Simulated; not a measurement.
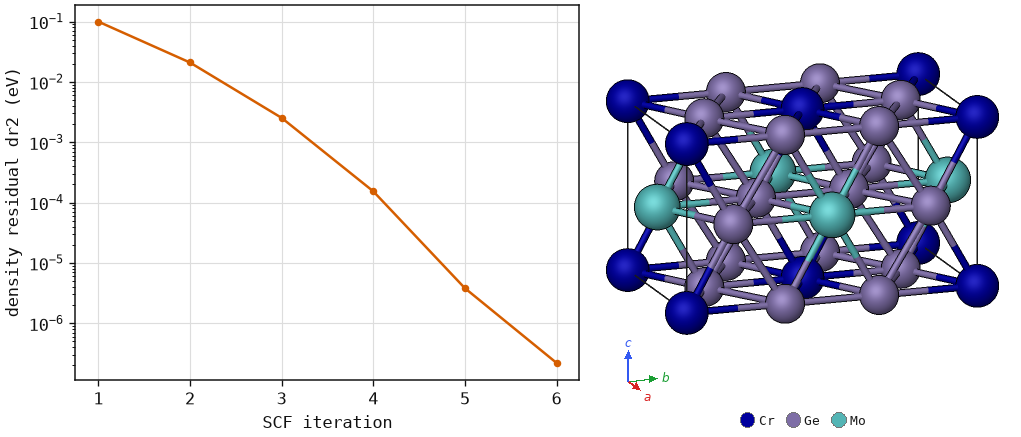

Beside the plot: the structure in its conventional cell.

The plot shows the SCF iterations of a calculation: density residual dr2. The starting density is a sum of atomic densities corrected by a trained network.

CrGe₄Mo (6 atoms in the cell), run with an electronic-structure code.

```
crystal:
  lattice:
    - [2.3271944262, -4.1048864384, 0.0]
    - [2.3271944262, 4.1048864384, 0.0]
    - [0.0, 0.0, 4.6522239336]
  atoms:
    - { symbol: Cr, position: [0.0, 0.0, 0.0] }
    - { symbol: Ge, position: [0.6619399888, 0.3380600112, 0.0] }
    - { symbol: Ge, position: [0.1601273144, 0.8398726856, 0.5] }
    - { symbol: Ge, position: [0.3380600112, 0.6619399888, 0.0] }
    - { symbol: Ge, position: [0.8398726856, 0.1601273144, 0.5] }
    - { symbol: Mo, position: [0.5, 0.5, 0.5] }
basis:
  ecutwfc: 420
kpoints:
  mp_grid: { grid: [10, 10, 8] }
hamiltonian:
  xc: pbe
scf:
  occupations: { method: fermi_dirac, width: 0.15 }
  algorithm: direct_min
  mixing: { preconditioner: local_kerker }
output:
  forces: true
  eigenvalues: true
  stress: true
```

Run as:
```bash
dft run input.yaml --threads 4 --pin off --max-ram 8192MiB --backend cpu --events-out ev --progress --plain --runs-dir out
```

**Was self-consistency reached?**

It did not finish: the time limit cut it off after 6 iterations. The residual is still falling at the last step (down to 2.2 × 10⁻⁷).

**What is the residual at the start and at the end?**

It starts near 0.1 and ends near 2 × 10⁻⁷ eV.

The run behind this (6 atoms in its input) was stopped at its time limit after 58 s of wall time on 4 threads of Arm Neoverse V1, with a peak memory of 2.2 GiB. The host was shared, and the program was a development build.
